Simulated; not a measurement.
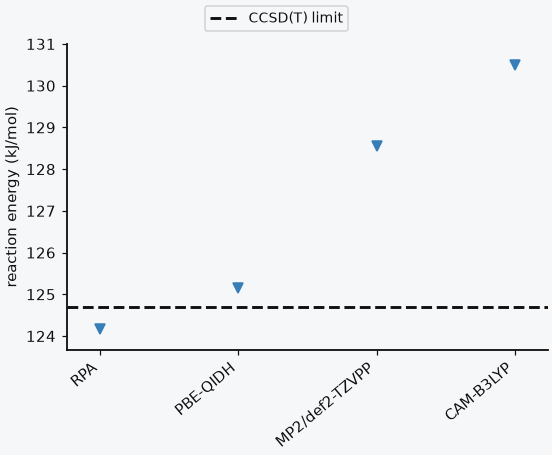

Electronic reaction energy of YNH₄O₂ ([NH2][Y]([OH])[OH]) + CH₄ (C) → CH₅O₂Y ([CH3][Y]([OH])[OH]) + NH₃ (N) (SMILES in brackets) at several levels (functionals in def2-TZVPP unless a basis is named), isolated molecules at PBE0-D4 triple-zeta geometries, minima by their frequencies, no zero-point or thermal terms. The line is frozen-core CCSD(T) at the basis limit (MP2 extrapolated from triple and quadruple zeta, plus CCSD(T) less MP2 in a smaller set). RPA and PBE-QIDH hold a correlation term that converges slowly with the basis, so part of the distance to the limit is basis error. No dispersion term is added to PBE-QIDH. The distance of MP2/def2-TZVPP to the limit includes basis error. Core potentials past Kr.

> Which level comes closest to the line (CCSD(T) limit), and which misses most?

Closest PBE-QIDH (125.2 kJ/mol), against 124.7 kJ/mol; farthest CAM-B3LYP (130.5 kJ/mol).

> What do zero-point energy and temperature add?

Zero-point change −3.8 kJ/mol; at 298.15 K and 1 bar the CCSD(T) limit plus thermal terms gives an enthalpy of reaction of 122.9 and a free energy of 111.1 kJ/mol (harmonic PBE0-D4 modes, ideal gas).

Caveats: outer-core shells are correlated without core-valence functions, which makes the correlated values less sure.
